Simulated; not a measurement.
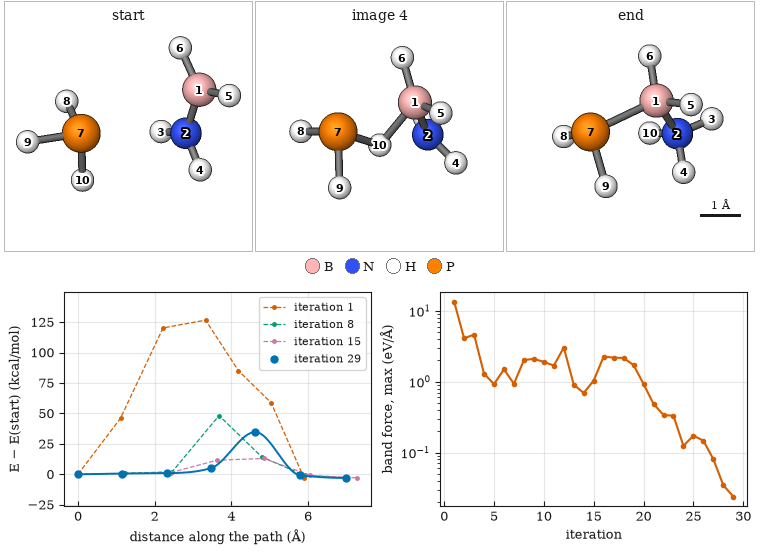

A nudged-elastic-band calculation for BPNH7, made up at the start of BNH₄ and PH3. Images are numbered from 0 (start) to 6 (end). The plot follows the band through its iterations. The picture is a ball-and-stick view, seen at a tilt.

The calculation used RKS revPBE-D4/6-31G*. Settings: 5 movable images; climbing image; force threshold 0.03 eV/Å; iteration limit 60; starting path through a guess of the saddle point.

Question: Judge this run.

Answer: The result is final at these settings. The band converged in 29 iterations. The largest component of the band force went from 14 to 0.024 eV/Å. The climbing image converged on the top of the path. Its vibrational analysis gives one imaginary mode (1153i cm⁻¹), as a transition state must have. The first iteration put the highest image at 126.6 kcal/mol. The energy climbs by 34.6 kcal/mol to image 4 and then falls by 37.7 kcal/mol, so the end point sits at −3.0 kcal/mol.

Limits of the set-up: the start holds two separate molecules, 3.2 Å apart at their closest, whose relative position is a soft coordinate.

Wall time of the runs: revPBE-D4/6-31G* vibrational analysis, 74 s; revPBE-D4/6-31G* path search (10 atoms), 4.6 min. They ran on one thread of Arm Neoverse V1. The times give a sense of scale, and aren't a controlled comparison. The hosts were shared, and the program was a development build.
